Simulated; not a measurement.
**6 H2CO in a periodic box: molecular dynamics**

Aim: see how the packed molecules move, order and perhaps react. The start is relaxed first. Runs: 20 steps of 0.75 fs under a Langevin thermostat at 1500 K; 30 steps of 0.5 fs under a Langevin thermostat and barostat at 1500 K and 20 GPa. The molecules were packed at random to 0.817 g/cm³.

Method: DFT r2SCAN, plane waves, PAW, scalar-relativistic, no spin polarisation.

## 1. The system as given

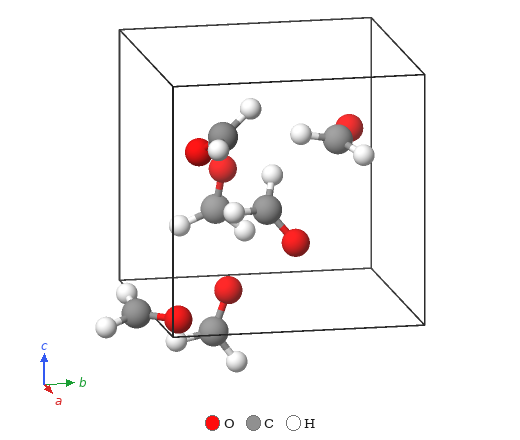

Start, viewed slightly off an axis; oxygen red, carbon grey, hydrogen white. Each atom of the cell is drawn once.

The coordinates stand in the first input below.

## 2. Relaxing the start

The input, input.yaml:

```yaml
accuracy: low
crystal:
  lattice:
    - [7.15309, 0.0, 0.0]
    - [0.0, 7.15309, 0.0]
    - [0.0, 0.0, 7.15309]
  atoms:
    - { symbol: O, position: [0.4920005, 0.3035378, 1.0414657] }
    - { symbol: C, position: [0.5093052, 0.2414647, 0.8835348] }
    - { symbol: H, position: [0.5108279, 0.3327262, 0.7591185] }
    - { symbol: H, position: [0.5244489, 0.0904201, 0.8558469] }
    - { symbol: O, position: [0.1158295, 0.3614168, 0.4375923] }
    - { symbol: C, position: [0.0839694, 0.3397905, 0.2714239] }
    - { symbol: H, position: [0.0671311, 0.4589392, 0.1748296] }
    - { symbol: H, position: [0.0701232, 0.1998134, 0.2079803] }
    - { symbol: O, position: [0.6938145, 0.5287063, 0.2653681] }
    - { symbol: C, position: [0.6557791, 0.4227539, 0.3935168] }
    - { symbol: H, position: [0.5615648, 0.4636319, 0.5086822] }
    - { symbol: H, position: [0.7133613, 0.2798324, 0.4017723] }
    - { symbol: O, position: [0.1955503, 0.8469252, 0.594735] }
    - { symbol: C, position: [0.3474382, 0.769593, 0.5880636] }
    - { symbol: H, position: [0.476542, 0.8452413, 0.5503814] }
    - { symbol: H, position: [0.3646185, 0.6194655, 0.6193204] }
    - { symbol: O, position: [0.8430775, 1.030175, 0.0171555] }
    - { symbol: C, position: [0.7592106, 0.8821581, 0.0294857] }
    - { symbol: H, position: [0.8254041, 0.7471192, -0.0050589] }
    - { symbol: H, position: [0.6122443, 0.8746409, 0.0759056] }
    - { symbol: O, position: [-0.0569906, 0.0912151, 0.7048084] }
    - { symbol: C, position: [0.0730266, 0.1589055, 0.7920337] }
    - { symbol: H, position: [0.0529719, 0.2728753, 0.8941077] }
    - { symbol: H, position: [0.2183015, 0.1101287, 0.7739671] }
basis:
  ecutwfc: 500.0
kpoints:
  mp_grid: { grid: [1, 1, 1] }
hamiltonian:
  xc: r2scan
scf:
  occupations: { method: fermi_dirac, width: 0.05 }
  lower_state_search: "off"
relax:
  f_tol: 0.3
  max_steps: 15
  adjacent_minimum: "off"
```

Command:

```sh
dft run input.yaml --threads 1 --pin off --max-ram 3072MiB --backend cpu --events-out ev --progress --plain --runs-dir out
```

Standard output (excerpt; [...] marks lines left out):

```text
settings of this run that can trade accuracy for cost: accuracy: low. Do not mix this run's numbers with those of runs without the same settings; the input reference describes each key
Warning: RAYON_NUM_THREADS=1 ignored (pool sized by the plan → 1); use --threads N
[...]
Pseudopotentials: kind: paw
Pseudopotential: O, paw, valence charge 6, recommended cutoff 500 eV (meta_gga), O.paw
Pseudopotential: C, paw, valence charge 4, recommended cutoff 500 eV (meta_gga), C.paw
Pseudopotential: H, paw, valence charge 1, recommended cutoff 500 eV (meta_gga), H.paw
Functional definition: r2SCAN
[...]
Crystal: 24 atoms, lattice volume = 366.000 Å³
[...]
k-points: 1
[...]
SCF iter   1: F=-5103.641689 eV  HF=-5104.128406 eV  |F-HF|=4.87e-1  |Δ(HF+E_count)|=         —  Δρ=1.03e-2  dr2=3.96e-1  dr2_τ=1.87e0  ethr=1.77e-3  ⟨swp⟩=6.0  Hψ=278  notcnv=0  defer=6
[...]
relax step   1: F+E_penalty+E_count = -5103.83787789 eV  Δ(F+E_penalty+E_count) = +0.000e0 eV  max|allowed force component| = 1.714e0 eV/Å  Δτ_max = 0.0000 Å  (8 SCF iters, dr2 threshold 1.00e-4 eV, accepted)
[...]
relax step   4: F+E_penalty+E_count = -5104.63105491 eV  Δ(F+E_penalty+E_count) = -2.619e-1 eV  max|allowed force component| = 9.432e-1 eV/Å  Δτ_max = 0.2000 Å  (7 SCF iters, dr2 threshold 1.00e-4 eV, accepted)
[...]
relax step   5: F+E_penalty+E_count = -5104.76368419 eV  Δ(F+E_penalty+E_count) = -1.326e-1 eV  max|allowed force component| = 7.338e-1 eV/Å  Δτ_max = 0.2000 Å  (7 SCF iters, dr2 threshold 1.00e-4 eV, accepted)
```

## 3. The log goes on: start relaxed

Output, continued (excerpt; [...] marks lines left out):

```text
[...]
relax step   6: F+E_penalty+E_count = -5104.83811165 eV  Δ(F+E_penalty+E_count) = -7.443e-2 eV  max|allowed force component| = 9.043e-1 eV/Å  Δτ_max = 0.1945 Å  (7 SCF iters, dr2 threshold 1.00e-4 eV, accepted)
[...]
relax step  12: F+E_penalty+E_count = -5105.10821502 eV  Δ(F+E_penalty+E_count) = -4.959e-2 eV  max|allowed force component| = 3.596e-1 eV/Å  Δτ_max = 0.1000 Å  (6 SCF iters, dr2 threshold 1.00e-4 eV, accepted)
[...]
    - { symbol: C, position: [-0.02593894281729419, 0.2106650615775231, 0.741664197512629] }
    - { symbol: H, position: [0.026435391622796577, 0.31925068554582364, 0.8388797196859098] }
    - { symbol: H, position: [0.07130875140958959, 0.09679137164871099, 0.7060878908750241] }
settings of this run that can trade accuracy for cost: accuracy: low. Do not mix this run's numbers with those of runs without the same settings; the input reference describes each key
```

Run time: 3 min. Hardware: 1 thread of Arm Neoverse V2, shared host; peak memory 0.68 GiB.

The steps of the relaxation:

| step | energy from step 1 (eV/cell) | largest force component (eV/Å) |
| --- | --- | --- |
| 1 | 0.0000 | 1.7135 |
| 2 | -0.3965 | 1.1548 |
| 3 | -0.5313 | 1.5255 |
| 4 | -0.7932 | 0.9432 |
| 5 | -0.9258 | 0.7338 |
| 6 | -1.0002 | 0.9043 |
| 7 | -1.1170 | 0.6428 |
| 8 | -1.2086 | 0.2530 |
| 9 | -1.2086 | 0.2527 |
| 10x | -1.1682 | 1.2812 |
| 11 | -1.2207 | 0.4510 |
| 12 | -1.2703 | 0.3596 |
| 13 | -1.3183 | 0.2975 |

Step 1 is the start. Step 9 solves the same geometry again. 1 step was tried and not accepted (marked x).

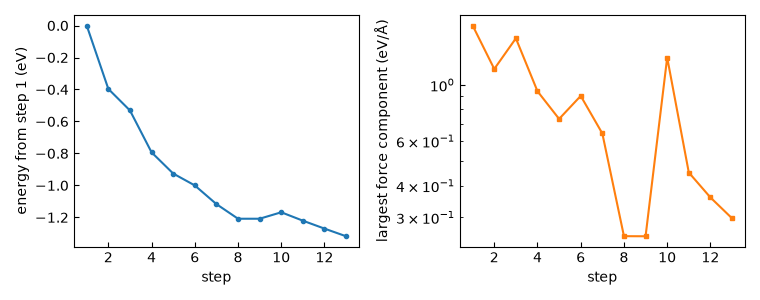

How energy and force went from step to step.

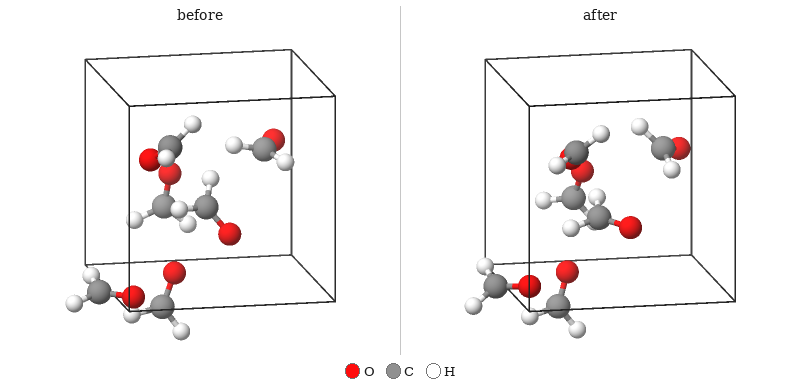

The structure before (left) and after (right), drawn at the same scale. Each atom of the cell is drawn once.

The atom that moved most is O21, by 1.29 Å.

## 4. Run 1

20 steps of 0.75 fs under a Langevin thermostat at 1500 K, from the relaxed start.

The input, input.yaml:

```yaml
accuracy: low
crystal:
  lattice:
    - [7.15309, 0.0, 0.0]
    - [0.0, 7.15309, 0.0]
    - [0.0, 0.0, 7.15309]
  atoms:
    - { symbol: O, position: [0.43986923, 0.27974881, 1.03571049] }
    - { symbol: C, position: [0.46763629, 0.22939388, 0.87719519] }
    - { symbol: H, position: [0.45483048, 0.32532564, 0.75581403] }
    - { symbol: H, position: [0.5074607, 0.08378365, 0.84391746] }
    - { symbol: O, position: [0.21540341, 0.40060587, 0.47030699] }
    - { symbol: C, position: [0.13675581, 0.37455497, 0.32279613] }
    - { symbol: H, position: [0.15035233, 0.47399644, 0.20553735] }
    - { symbol: H, position: [0.05221557, 0.24809339, 0.29666726] }
    - { symbol: O, position: [0.78154025, 0.51395744, 0.317756] }
    - { symbol: C, position: [0.67803018, 0.3834378, 0.34930431] }
    - { symbol: H, position: [0.53871147, 0.40288079, 0.41583121] }
    - { symbol: H, position: [0.71688424, 0.23888647, 0.31299024] }
    - { symbol: O, position: [0.24188897, 0.86306126, 0.56428913] }
    - { symbol: C, position: [0.37006329, 0.75969326, 0.59857909] }
    - { symbol: H, position: [0.5072536, 0.77249772, 0.52475182] }
    - { symbol: H, position: [0.35726324, 0.64809889, 0.70649162] }
    - { symbol: O, position: [0.8820466, 1.00311692, 0.07930045] }
    - { symbol: C, position: [0.80052225, 0.85617586, 0.06831346] }
    - { symbol: H, position: [0.85914478, 0.73565417, -0.00872322] }
    - { symbol: H, position: [0.66209162, 0.8341885, 0.13440356] }
    - { symbol: O, position: [-0.18221918, 0.21761715, 0.67817222] }
    - { symbol: C, position: [-0.02593894, 0.21066506, 0.7416642] }
    - { symbol: H, position: [0.02643539, 0.31925069, 0.83887972] }
    - { symbol: H, position: [0.07130875, 0.09679137, 0.70608789] }
basis:
  ecutwfc: 500.0
kpoints:
  mp_grid: { grid: [1, 1, 1] }
hamiltonian:
  xc: r2scan
scf:
  occupations: { method: fermi_dirac, width: 0.05 }
  lower_state_search: "off"
md:
  timestep: 0.75
  n_steps: 20
  ensemble: nvt_langevin
  temperature: 1500.0
  initial_velocities: maxwell_boltzmann
  seed: 40260
  friction: 0.02
```

Command:

```sh
dft run input.yaml --threads 1 --pin off --max-ram 3072MiB --backend cpu --events-out ev --progress --plain --runs-dir out
```

Standard output (excerpt; [...] marks lines left out):

```text
Warning: md: disabling space-group detection — thermal motion breaks the input geometry's symmetry, so no spatial operation reduces the k-mesh or symmetrises the density; time reversal is kept, so that k and −k are solved as one point where they differ and the mesh holds both, and exact [...]
settings of this run that can trade accuracy for cost: accuracy: low. Do not mix this run's numbers with those of runs without the same settings; the input reference describes each key
Warning: RAYON_NUM_THREADS=1 ignored (pool sized by the plan → 1); use --threads N
[...]
[... 1 set-up line as earlier in the session ...]
[...]
Bands: 60, of which v1, the nominal top of the filled ones, is band 36 counted from 1 (35 counted from 0)
Symmetry: 1 space group operations
k-points: 1
[...]
SCF iter   1: F=-5105.043355 eV  HF=-5105.416631 eV  |F-HF|=3.73e-1  |Δ(HF+E_count)|=         —  Δρ=9.20e-3  dr2=2.60e-1  dr2_τ=1.93e0  ethr=1.77e-3  ⟨swp⟩=6.0  Hψ=277  notcnv=0  defer=5
[...]
md step     0: t =     0.00 fs  T =  1437.5 K  F+E_penalty+E_count = -5105.15613173 eV  E_kin = 4.459470 eV  (10 SCF iters)
[...]
md step     1: t =     0.75 fs  T =  1298.6 K  F+E_penalty+E_count = -5104.86576162 eV  E_kin = 4.028437 eV  (10 SCF iters)
[...]
md step     2: t =     1.50 fs  T =  1108.1 K  F+E_penalty+E_count = -5104.24414749 eV  E_kin = 3.437662 eV  (10 SCF iters)
[...]
```

## 5. The log goes on: dynamics from the start

Output, continued (excerpt; [...] marks lines left out):

```text
md step     3: t =     2.25 fs  T =   925.9 K  F+E_penalty+E_count = -5103.64016455 eV  E_kin = 2.872291 eV  (10 SCF iters)
[...]
md step     7: t =     5.25 fs  T =   926.9 K  F+E_penalty+E_count = -5103.29316201 eV  E_kin = 2.875575 eV  (8 SCF iters)
[...]
md step    11: t =     8.25 fs  T =  1046.8 K  F+E_penalty+E_count = -5103.37006446 eV  E_kin = 3.247527 eV  (8 SCF iters)
[...]
  atom   6  C     -2.72123144    -2.43829509    -3.15748936
  atom   7  H     -0.66570669    -0.36166473    -1.22499706
  atom   8  H      1.48162660     2.08371826    -0.06158103
[...]
--- MD trajectory: 20 steps, t = 0.0 → 15.0 fs ---
  final state: T = 1032.9 K   F+E_penalty+E_count = -5103.05167320 eV   E_kin = 3.204308 eV
settings of this run that can trade accuracy for cost: accuracy: low. Do not mix this run's numbers with those of runs without the same settings; the input reference describes each key
```

It took 5.4 min on 1 thread of Arm Neoverse V2, shared host; peak memory 0.78 GiB.

## 6. The trajectory

One step in 2; energies are changes from step 0; msd is the mean square displacement from the start, the centre of mass held:

| time (fs) | T (K) | potential energy change (meV/atom) | msd H (Å²) | msd C (Å²) | msd O (Å²) |
| --- | --- | --- | --- | --- | --- |
| 0.0 | 1438 | 0.0 | 0.000 | 0.000 | 0.000 |
| 1.5 | 1108 | 38.0 | 0.007 | 0.001 | 0.000 |
| 3.0 | 834 | 80.6 | 0.020 | 0.002 | 0.002 |
| 4.5 | 839 | 85.3 | 0.028 | 0.005 | 0.004 |
| 6.0 | 1039 | 68.0 | 0.037 | 0.007 | 0.006 |
| 7.5 | 1132 | 65.0 | 0.050 | 0.011 | 0.008 |
| 9.0 | 1048 | 79.0 | 0.064 | 0.016 | 0.011 |
| 10.5 | 1291 | 45.8 | 0.079 | 0.021 | 0.015 |
| 12.0 | 1472 | 39.3 | 0.102 | 0.027 | 0.020 |
| 13.5 | 1169 | 75.4 | 0.134 | 0.034 | 0.026 |
| 15.0 | 1033 | 87.7 | 0.165 | 0.042 | 0.031 |

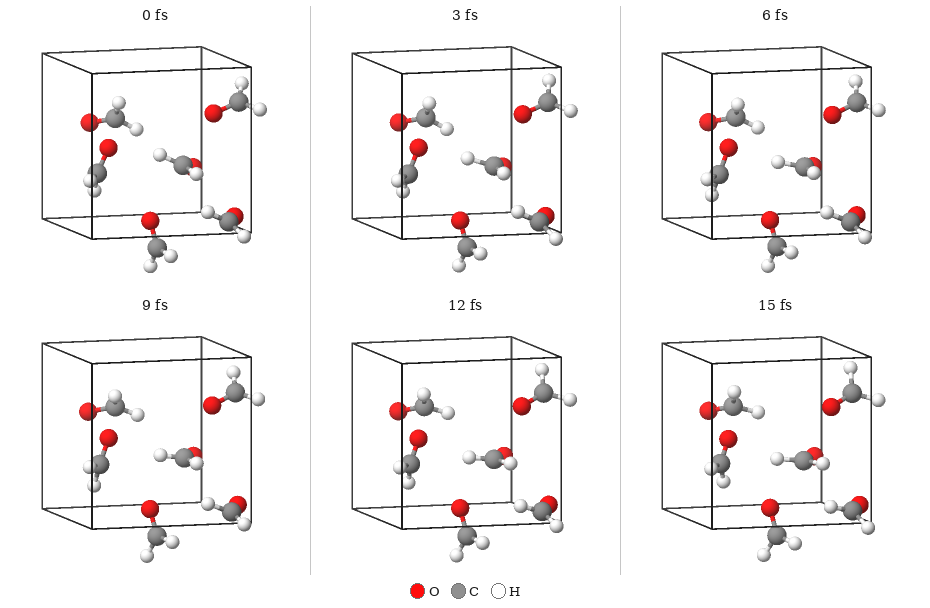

Six frames of the run, seen slightly off an axis. Each atom of the cell is drawn once. Atoms are followed across the cell's faces. Sticks are the contacts of the first frame, kept unless stretched by 40 %.

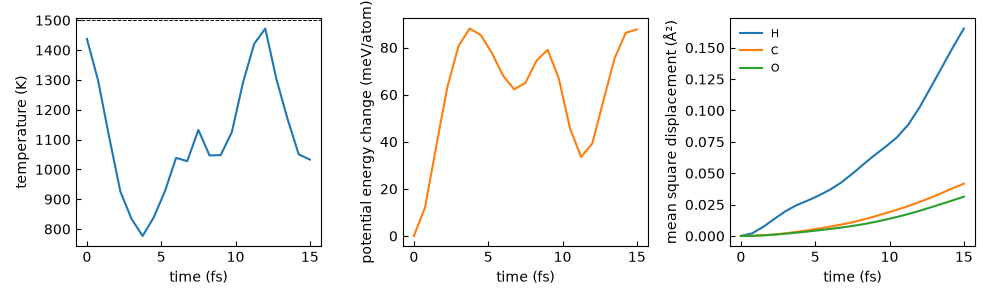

Time series of the run, each on its own scale. The dashed line is the set temperature.

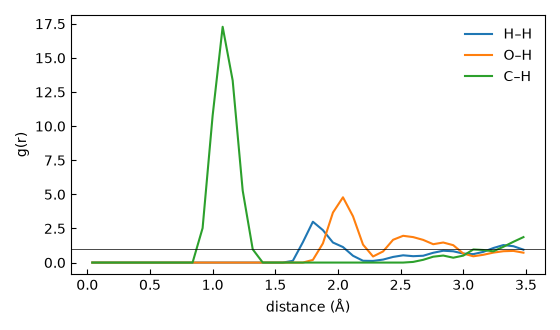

Pair distribution functions over the second half of the run, in bins of 0.08 Å, lightly smoothed, out to 3.6 Å.

First peaks of g(r) (not always the tallest), and, where a minimum follows, the mean number of second-named atoms round a first-named one up to the next minimum:

| pair | peak (Å) | height | minimum (Å) | neighbours |
| --- | --- | --- | --- | --- |
| H–H | 1.80 | 3.0 | 2.28 | 1.1 |
| O–H | 2.04 | 4.8 | 2.28 | 2.1 |
| C–H | 1.08 | 17.3 | 1.40 | 2.0 |

## 7. Positions and forces

Positions (Å) and forces (eV/Å):

```xyz
24
Lattice="7.153 0.000 0.000 0.000 7.153 0.000 0.000 0.000 7.153" Properties=species:S:1:pos:R:3:forces:R:3 pbc="T T T" time_fs=3.8 T=777 dE=2.1137
O     3.154    2.039    7.418   -0.173    0.647    1.357
C     3.348    1.667    6.304   -0.379    0.754   -1.099
H     3.191    2.373    5.427    0.278   -0.899    0.426
H     3.627    0.631    6.160    0.275   -0.570   -0.730
O     1.544    2.859    3.377   -0.547   -0.224   -2.875
C     1.023    2.636    2.277   -2.710   -2.722    3.156
H     0.946    3.266    1.416    0.829    0.875   -0.573
H     0.220    1.650    2.153    2.332    2.118    0.281
O     5.572    3.665    2.307    4.923    4.313   -1.021
C     4.914    2.751    2.456   -7.935   -4.087    1.451
H     3.760    2.935    2.773    1.690   -0.265   -0.107
H     4.983    1.661    2.285    1.380    0.084   -0.237
O     1.693    6.204    4.049    4.147   -2.902    1.259
C     2.675    5.431    4.319   -4.280    0.371   -0.233
H     3.647    5.491    3.782   -0.275    0.213    0.318
H     2.514    4.459    5.042    0.437    2.344   -1.314
O     6.365    7.168    0.592   -0.391   -1.785   -0.541
C     5.761    6.114    0.484    1.002   -0.173   -0.718
H     6.171    5.103   -0.143   -0.834    2.465    1.466
H     4.758    6.057    0.963    0.222   -0.529   -0.252
O    -1.358    1.516    4.811    1.876    0.334    0.753
C    -0.222    1.551    5.283   -0.726   -0.529    0.303
H     0.059    2.362    6.117   -0.252   -1.422   -1.612
H     0.533    0.706    4.994   -0.889    1.590    0.542
24
Lattice="7.153 0.000 0.000 0.000 7.153 0.000 0.000 0.000 7.153" Properties=species:S:1:pos:R:3:forces:R:3 pbc="T T T" time_fs=7.5 T=1132 dE=1.5596
O     3.157    2.071    7.450   -0.073    0.773    0.915
C     3.351    1.698    6.338   -0.086   -1.409   -1.491
H     3.127    2.349    5.413    0.451   -0.915    0.917
H     3.681    0.592    6.206   -0.258    1.426   -0.466
O     1.544    2.857    3.366   -0.157   -0.241   -2.973
C     1.034    2.574    2.267   -0.599    2.776    1.291
H     0.937    3.218    1.272    1.270   -0.705    1.886
H     0.310    1.807    2.237   -0.600   -1.744   -0.156
O     5.602    3.690    2.323    2.275    0.725   -0.313
C     4.914    2.731    2.409   -3.383   -1.356    0.152
H     3.837    2.885    2.583   -0.317    0.189    0.390
H     5.038    1.630    2.288    1.450    0.451   -0.169
O     1.677    6.224    4.064    4.570   -2.769    1.067
C     2.659    5.430    4.343   -4.592    2.699   -1.705
H     3.661    5.436    3.899    0.047    0.687   -0.175
H     2.431    4.572    4.942   -0.032   -0.558    0.839
O     6.420    7.144    0.627   -0.007   -1.347   -0.488
C     5.820    6.093    0.484   -2.240    3.059    1.888
H     6.154    5.231   -0.014    0.975   -1.323   -0.856
H     4.737    6.055    0.908    1.286   -0.351   -0.557
O    -1.385    1.483    4.785    0.440    0.157   -0.147
C    -0.273    1.597    5.273   -2.783   -1.027   -0.986
H    -0.153    2.254    6.061    0.725    1.898    1.837
H     0.496    0.939    5.024    1.638   -1.095   -0.701
24
Lattice="7.153 0.000 0.000 0.000 7.153 0.000 0.000 0.000 7.153" Properties=species:S:1:pos:R:3:forces:R:3 pbc="T T T" time_fs=11.2 T=1420 dE=0.8046
O     3.176    2.114    7.501    0.444   -0.418   -2.362
C     3.358    1.702    6.349   -0.440   -0.618    2.743
H     3.059    2.208    5.457   -0.232    0.928   -0.698
H     3.739    0.685    6.175    0.233   -0.024    0.081
O     1.540    2.855    3.339    1.179    0.372    0.411
C     1.060    2.529    2.289   -1.781    0.316    0.270
H     1.120    3.130    1.375    0.469   -0.008   -0.198
H     0.342    1.704    2.287    0.096   -0.543   -0.427
O     5.646    3.732    2.323   -1.333   -2.625   -0.120
C     4.892    2.726    2.341    3.145    2.728   -0.066
H     3.866    2.905    2.447   -1.807   -0.072    0.360
H     5.272    1.703    2.255    0.023    0.001   -0.093
O     1.679    6.222    4.090    2.765   -0.818    0.051
C     2.623    5.457    4.357   -3.114    1.245   -0.438
H     3.665    5.467    4.020    0.139    0.695   -0.439
H     2.341    4.630    4.966    0.220   -1.073    0.856
O     6.472    7.130    0.641    0.284   -0.304   -0.138
C     5.866    6.099    0.496   -0.126    0.735   -0.049
H     6.202    5.204   -0.002    1.000   -0.502   -0.438
H     4.848    5.995    0.812   -1.149    0.077    0.632
O    -1.414    1.442    4.754   -0.617   -0.023   -0.553
C    -0.351    1.648    5.255    2.094   -0.970    0.877
H    -0.229    2.307    6.137   -0.139    0.368   -0.087
H     0.626    1.095    4.995   -1.354    0.533   -0.176
24
Lattice="7.153 0.000 0.000 0.000 7.153 0.000 0.000 0.000 7.153" Properties=species:S:1:pos:R:3:forces:R:3 pbc="T T T" time_fs=15.0 T=1033 dE=2.1045
O     3.191    2.167    7.516    0.535   -1.363   -2.691
C     3.353    1.707    6.373   -1.583    2.731    1.749
H     2.920    2.213    5.483   -0.036    0.042    0.321
H     3.897    0.851    6.107    1.015   -1.615    0.243
O     1.529    2.858    3.318    1.774    0.908    4.431
C     1.066    2.494    2.320   -2.721   -2.438   -3.158
H     1.379    3.076    1.458   -0.666   -0.362   -1.225
H     0.336    1.506    2.244    1.482    2.084   -0.062
O     5.677    3.765    2.303   -3.015   -3.161   -0.379
C     4.882    2.759    2.264    2.671    3.035    0.925
H     3.734    2.900    2.370    1.957   -0.402   -0.020
H     5.440    1.766    2.233   -1.469    0.639   -0.212
O     1.694    6.215    4.117   -2.189    2.679   -1.355
C     2.575    5.507    4.364    3.246   -4.051    2.567
H     3.728    5.614    4.045   -1.957   -0.018    0.212
H     2.332    4.573    5.107    0.927    1.451   -1.367
O     6.517    7.119    0.635    0.183    0.407    0.460
C     5.891    6.113    0.529    1.140   -2.583   -2.810
H     6.287    5.145   -0.104   -0.246    1.788    1.363
H     4.860    5.946    0.762   -1.072    0.325    0.962
O    -1.461    1.386    4.720    0.172    0.161    0.114
C    -0.425    1.681    5.240    2.530    0.894    2.143
H    -0.275    2.407    6.242   -0.948   -1.256   -2.039
H     0.637    1.320    4.946   -1.731    0.106   -0.172
```

Reading of run 1. Against a set 1500 K the second half averages 1190 K with a spread of 150 K (in equilibrium 24 atoms would scatter by about 250 K, over a far longer run); 65 meV/atom has gone into potential energy, and a thermostat that acts over some 50 fs has not made it up in 15 fs. Over the second half H atoms stand 0.3 Å (root mean square) from where they began, and the farthest move is 0.6 Å.

(Part 1 of 2 ends here.)
